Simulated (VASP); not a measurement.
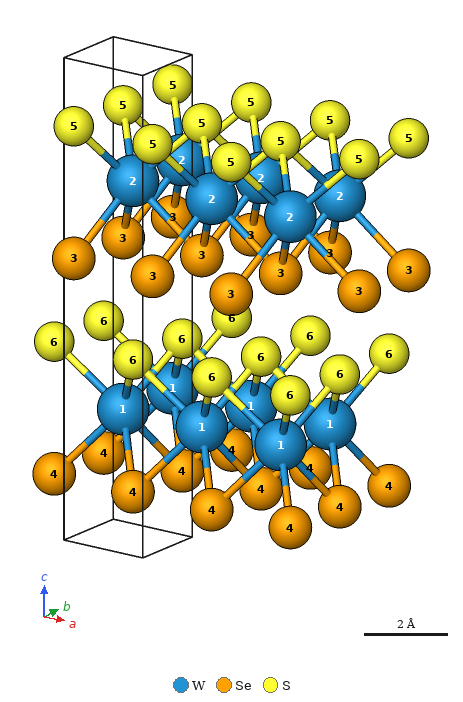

Fig. 1: The structure (ball-and-stick view of the cell of the calculation, repeated 3 × 2 × 1, seen slightly off an axis; bonded neighbours outside the cell are drawn too; atoms are numbered from 1 in the order of the input). Near neighbours in the crystal (not all of them lie inside the picture): W has 3 S at 2.39 Å and 3 Se at 2.51 Å; Se has 3 W at 2.51 Å; S has 3 W at 2.39 Å.

**Band-structure run of WSeS (part 1 of 2)**

System: WSeS (P6₃mc, 6 atoms in the cell).
Method: Kohn-Sham DFT of a periodic cell, PBEsol with D3(BJ), VASP PAW PBE potentials, recommended, no spin polarisation (VASP 6.6.1).

INCAR:
```
PREC = Accurate
ENCUT = 200
EDIFF = 1E-7
ISMEAR = 0
SIGMA = 0.02
LREAL = F
LASPH = T
NELM = 100
ALGO = Normal
ISIF = 2
LWAVE = F
LCHARG = F
LMAXMIX = 4
GGA = PS
IVDW = 12
KPAR = 2
```

KPOINTS:
```
regular mesh
0
Gamma
  9 9 2
```

KPOINTS_OPT:
```
path GMKGALHA,LM,KH
20
line-mode
reciprocal
 0.0000000000  0.0000000000  0.0000000000  G
 0.5000000000  0.0000000000  0.0000000000  M

 0.5000000000  0.0000000000  0.0000000000  M
 0.3333333333  0.3333333333  0.0000000000  K

 0.3333333333  0.3333333333  0.0000000000  K
 0.0000000000  0.0000000000  0.0000000000  G

 0.0000000000  0.0000000000  0.0000000000  G
 0.0000000000  0.0000000000  0.5000000000  A

 0.0000000000  0.0000000000  0.5000000000  A
 0.5000000000  0.0000000000  0.5000000000  L

 0.5000000000  0.0000000000  0.5000000000  L
 0.3333333333  0.3333333333  0.5000000000  H

 0.3333333333  0.3333333333  0.5000000000  H
 0.0000000000  0.0000000000  0.5000000000  A

 0.5000000000  0.0000000000  0.5000000000  L
 0.5000000000  0.0000000000  0.0000000000  M

 0.3333333333  0.3333333333  0.0000000000  K
 0.3333333333  0.3333333333  0.5000000000  H
```

POSCAR:
```
WSeS                                    
1.0
    3.1479290650      0.0000000002      0.0000000000
   -1.5739645371      2.7261865440      0.0000000000
    0.0000000000      0.0000000000     11.9346869506
  W               Se              S             
     2     2     2
Direct
     0.3333333300000021    0.6666666699999979    0.2549846233870454
     0.6666666699999979    0.3333333300000021    0.7549846233870454
     0.3333333300000021    0.6666666699999979    0.6105233829590193
     0.6666666699999979    0.3333333300000021    0.1105233829590194
     0.3333333300000021    0.6666666699999979    0.8844919936539353
     0.6666666699999979    0.3333333300000021    0.3844919936539352
```

Machine: 2 threads of Intel Xeon (Granite Rapids), 64 GiB of memory available, shared host.

Command:
```bash
cat potpaw_PBE.64/W_sv/POTCAR potpaw_PBE.64/Se/POTCAR potpaw_PBE.64/S/POTCAR > POTCAR
mpirun -np 2 vasp_std > vasp.out
```

OSZICAR:
```
N       E                     dE             d eps       ncg     rms          rms(c)
DAV:   1     0.316980431796E+03    0.31698E+03   -0.17897E+04  1711   0.878E+02
DAV:   2    -0.329227834321E+02   -0.34990E+03   -0.34185E+03  1806   0.309E+02
DAV:   3    -0.499566224932E+02   -0.17034E+02   -0.16946E+02  1845   0.682E+01
DAV:   4    -0.502426799857E+02   -0.28606E+00   -0.28531E+00  1836   0.888E+00
DAV:   5    -0.502491717266E+02   -0.64917E-02   -0.64888E-02  1856   0.116E+00    0.414E+01
DAV:   6    -0.485260296596E+02    0.17231E+01   -0.87437E+00  1771   0.174E+01    0.185E+01
DAV:   7    -0.483281459217E+02    0.19788E+00   -0.40978E+00  1756   0.834E+00    0.622E+00
DAV:   8    -0.481529170604E+02    0.17523E+00   -0.86445E-01  1860   0.501E+00    0.223E+00
DAV:   9    -0.481557379441E+02   -0.28209E-02   -0.76584E-02  1870   0.128E+00    0.115E+00
DAV:  10    -0.481522460139E+02    0.34919E-02   -0.38071E-02  1859   0.120E+00    0.313E-01
[... 70 further cycles ...]
DAV:   9    -0.134953576068E+05   -0.38766E-07     1192
       N       E                     dE             ncg
DAV:   1     0.133077714165E+05   -0.19061E+05      872
DAV:   2     0.933896120196E+04   -0.39688E+04      893
DAV:   3     0.915395928032E+04   -0.18500E+03      936
DAV:   4     0.915147187843E+04   -0.24874E+01      836
DAV:   5     0.915141811909E+04   -0.53759E-01      960
DAV:   6     0.915141696311E+04   -0.11560E-02      860
DAV:   7     0.915141694283E+04   -0.20274E-04      984
DAV:   8     0.915141694242E+04   -0.40945E-06      742
DAV:   9     0.915141694241E+04   -0.14650E-07      624
```

Parts of OUTCAR:
```
PREC = Accurate
   ENCUT = 200
   EDIFF = 1E-7
   ISMEAR = 0
   LREAL = F
   LASPH = T
   NELM = 100
   ISIF = 2
   GGA = PS
   IVDW = 12
 IVDW          = 12
 VDW_S6        =  1.00000000  s6, scaling of the dipole-dipole dispersion
 VDW_S8        =  2.94910002  s8, scaling of the dipole-quadrupole dispersion
 VDW_A1        =  0.44659999  a1, scaling of the critical radii
 VDW_A2        =  6.17420006  a2, offset of the critical radii
 VDW_RADIUS    = 50.20216178  two-body interaction cutoff (in Angstroms)
 VDW_CNRADIUS  = 21.16708996  CN, coordination number cutoff (in Angstroms)

 ion  position               nearest neighbor table
   1  0.333  0.667  0.255-   6 2.39   6 2.39   6 2.39   4 2.51   4 2.51   4 2.51
   2  0.667  0.333  0.755-   5 2.39   5 2.39   5 2.39   3 2.51   3 2.51   3 2.51
   3  0.333  0.667  0.611-   2 2.51   2 2.51   2 2.51
   4  0.667  0.333  0.111-   1 2.51   1 2.51   1 2.51
   5  0.333  0.667  0.884-   2 2.39   2 2.39   2 2.39
   6  0.667  0.333  0.384-   1 2.39   1 2.39   1 2.39

  LATTYP: Found a hexagonal cell.
 ALAT       =     3.1479290650
 C/A-ratio  =     3.7912820474

  Lattice vectors:

 A1 = (   3.1479290650,   0.0000000002,   0.0000000000)
 A2 = (  -1.5739645371,   2.7261865440,   0.0000000000)
 A3 = (   0.0000000000,   0.0000000000,  11.9346869506)

Analysis of symmetry for initial positions (statically):
=====================================================================
 Subroutine PRICEL returns:
 Original cell was already a primitive cell.

 Routine SETGRP: Setting up the symmetry group for a
 hexagonal supercell.

 Subroutine GETGRP returns: Found 12 space group operations
 (whereof  6 operations were pure point group operations)
 out of a pool of 24 trial point group operations.

The static configuration has the point symmetry C_3v.
 The point group associated with its full space group is C_6v.

Analysis of symmetry for dynamics (positions and initial velocities):
=====================================================================
 Subroutine PRICEL returns:
 Original cell was already a primitive cell.

 Routine SETGRP: Setting up the symmetry group for a
 hexagonal supercell.

 Subroutine GETGRP returns: Found 12 space group operations
 (whereof  6 operations were pure point group operations)
 out of a pool of 24 trial point group operations.

The dynamic configuration has the point symmetry C_3v.
 The point group associated with its full space group is C_6v.

 Subroutine INISYM returns: Found 12 space group operations
 (whereof  6 operations are pure point group operations),
 and found     1 'primitive' translations

----------------------------------------------------------------------------------------

                                     Primitive cell

  volume of cell :     102.4216

  direct lattice vectors                    reciprocal lattice vectors
     3.147929065  0.000000000  0.000000000     0.317669166  0.183406379  0.000000000
    -1.573964537  2.726186544  0.000000000    -0.000000000  0.366812756  0.000000000
     0.000000000  0.000000000 11.934686951     0.000000000  0.000000000  0.083789378

  length of vectors
     3.147929065  3.147929071 11.934686951     0.366812757  0.366812756  0.083789378

  position of ions in fractional coordinates (direct lattice)
     0.333333330  0.666666670  0.254984623
     0.666666670  0.333333330  0.754984623
     0.333333330  0.666666670  0.610523383
     0.666666670  0.333333330  0.110523383
     0.333333330  0.666666670  0.884491994
     0.666666670  0.333333330  0.384491994

  ion indices of the primitive-cell ions
   primitive index   ion index
                 1           1
                 2           2
                 3           3
                 4           4
                 5           5
                 6           6

----------------------------------------------------------------------------------------

 KPOINTS: regular mesh

Automatic generation of k-mesh.
 Grid dimensions read from file:
 generate k-points for:    9    9    2

 Generating k-lattice:

  Cartesian coordinates                     Fractional coordinates (reciprocal lattice)
     0.035296574  0.020378487  0.000000000     0.111111111  0.000000000  0.000000000
    -0.000000000  0.040756973  0.000000000    -0.000000000  0.111111111  0.000000000
     0.000000000  0.000000000  0.041894689     0.000000000  0.000000000  0.500000000

  Length of vectors
     0.040756973  0.040756973  0.041894689

  Shift w.r.t. Gamma in fractional coordinates (k-lattice)
     0.000000000  0.000000000  0.000000000

 Subroutine IBZKPT returns following result:
 ===========================================

 Found     24 irreducible k-points:

 Following reciprocal coordinates:
            Coordinates               Weight
  0.000000  0.000000  0.000000      1.000000
  0.111111 -0.000000  0.000000      6.000000
  0.222222 -0.000000  0.000000      6.000000
  0.333333  0.000000  0.000000      6.000000
  0.444444 -0.000000  0.000000      6.000000
  0.111111  0.111111  0.000000      6.000000
  0.222222  0.111111  0.000000     12.000000
  0.333333  0.111111  0.000000     12.000000
  0.444444  0.111111  0.000000      6.000000
  0.222222  0.222222  0.000000      6.000000
  0.333333  0.222222  0.000000     12.000000
  0.333333  0.333333  0.000000      2.000000
  0.000000  0.000000  0.500000      1.000000
  0.111111 -0.000000  0.500000      6.000000
  0.222222 -0.000000  0.500000      6.000000
  0.333333  0.000000  0.500000      6.000000
  0.444444 -0.000000  0.500000      6.000000
  0.111111  0.111111  0.500000      6.000000
  0.222222  0.111111  0.500000     12.000000
  0.333333  0.111111  0.500000     12.000000
  0.444444  0.111111  0.500000      6.000000
  0.222222  0.222222  0.500000      6.000000
  0.333333  0.222222  0.500000     12.000000
  0.333333  0.333333  0.500000      2.000000
   k-points           NKPTS =     24   k-points in BZ     NKDIM =     24   number of bands    NBANDS=     31
   number of dos      NEDOS =    301   number of ions     NIONS =      6
   total plane-waves  NPLWV =  14336
   dimension x,y,z NGX =    16 NGY =   16 NGZ =   56
   dimension x,y,z NGXF=    32 NGYF=   32 NGZF=  112
   ions per type =               2   2   2
   NGX,Y,Z   is equivalent  to a cutoff of   8.45,  8.45,  7.80 a.u.
   NGXF,Y,Z  is equivalent  to a cutoff of  16.90, 16.90, 15.60 a.u.
 SYSTEM =  unknown system
   PREC   = accura    normal or accurate (medium, high low for compatibility)
   ISTART =      0    job   : 0-new  1-cont  2-samecut
   ICHARG =      2    charge: 1-file 2-atom 10-const
   ISPIN  =      1    spin polarized calculation?
   LNONCOLLINEAR =      F non collinear calculations
   LSORBIT =      F    spin-orbit coupling
   LASPH  =      T    aspherical Exc in radial PAW
   ENCUT  =  200.0 eV  14.70 Ry    3.83 a.u.   3.63  3.63 13.76*2*pi/ulx,y,z
   NELM   =    100;   NELMIN=  2; NELMDL= -5     # of ELM steps
   EDIFF  = 0.1E-06   stopping-criterion for ELM
   LREAL  =      F    real-space projection
   EDIFFG = 0.1E-05   stopping-criterion for IOM
   NSW    =      0    number of steps for IOM
   IBRION =     -1    ionic relax: 0-MD 1-quasi-New 2-CG
   NFREE  =      0    steps in history (QN), initial steepest desc. (CG)
   ISIF   =      2    stress and relaxation
   ISYM   =      2    0-nonsym 1-usesym 2-fastsym
   POTIM  = 0.5000    time-step for ionic-motion
   TEBEG  =    0.0;   TEEND  =   0.0 temperature during run
   PSTRESS=    0.0 pullay stress
   NELECT =      52.0000    total number of electrons
   NUPDOWN=      -1.0000    fix difference up-down
   EMIN   =  10.00;   EMAX   =-10.00  energy-range for DOS
   EFERMI =   0.00;   METHOD = LEGACY
   ISMEAR =     0;   SIGMA  =   0.02  broadening in eV -4-tet -1-fermi 0-gaus
   EFERMI_NEDOS =   21; number of points for ismear=-14 and -15
   IALGO  =     38    algorithm
   IMIX   =      4    mixing-type and parameters
     AMIX     =   0.40;   BMIX     =  1.00
     AMIX_MAG =   1.60;   BMIX_MAG =  1.00
  volume/ion in A,a.u.               =      17.07       115.20
  Fermi-wavevector in a.u.,A,eV,Ry     =   1.306007  2.467995 23.206828  1.705654
  Thomas-Fermi vector in A             =   2.436838
   LORBIT       =      0    0 simple, 1 ext, 2 COOP (PROOUT), +10 PAW based schemes
   GGA     = PS    functional components
   LHFCALC =     F    Hartree Fock is set to
   AEXX    =    0.0000 exact exchange contribution
   IVDW    =    12    specifies the selected vdW correction
   LEPSILON=     F    determine dielectric tensor
   LRPA    =     F    only Hartree local field effects (RPA)
 non-spin polarized calculation
 Gauss-broadening in eV      SIGMA  =   0.02
  energy-cutoff  :      200.00
  volume of cell :      102.42
 maximum number of plane-waves:       687
```

Time and hardware: the PBEsol+D3(BJ) band structure behind this (6 atoms in its input) took 36 s of wall time on 2 MPI ranks of Intel Xeon 6975P-C (Granite Rapids). The machine was shared with other jobs, which can slow a run.
